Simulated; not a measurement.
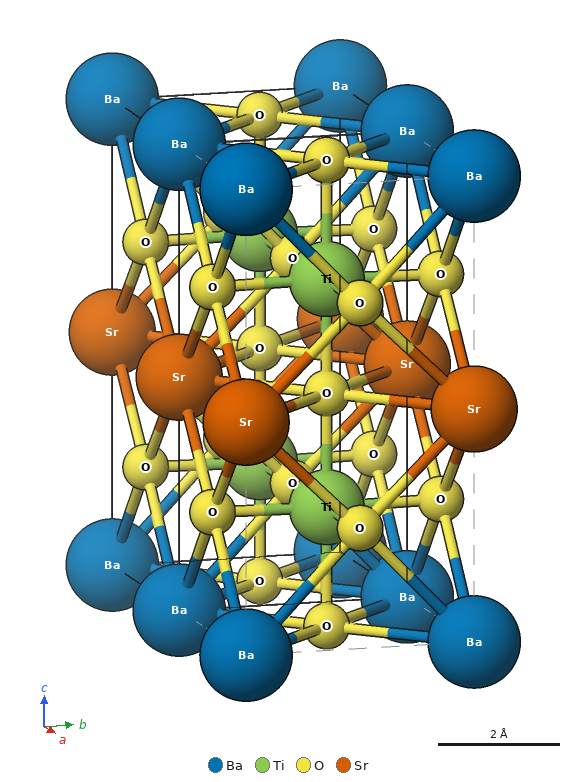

View slightly off an axis, drawn as a ball-and-stick model. The structure is repeated 2×1×1 times; solid lines mark one conventional unit cell.

BaSrTi2O6, space group P4/mmm (No. 123), a = 3.95 Å, b = 3.95 Å, c = 7.90 Å, α = 90.00°, β = 90.00°, γ = 90.00°.

Level of theory and settings: difference of finished runs, DFT, HSE06, plane waves, PAW, a plane-wave cutoff of 420 eV.

**Metal or not?**

An insulator at this level, with a gap of 3.26 eV.

The structure comes from a structure type filled with these elements by a generator (whether the compound takes this form wasn't checked). Earlier steps of the study may have refined or changed the cell and positions. It was run through an electronic-structure code as a DFT input.
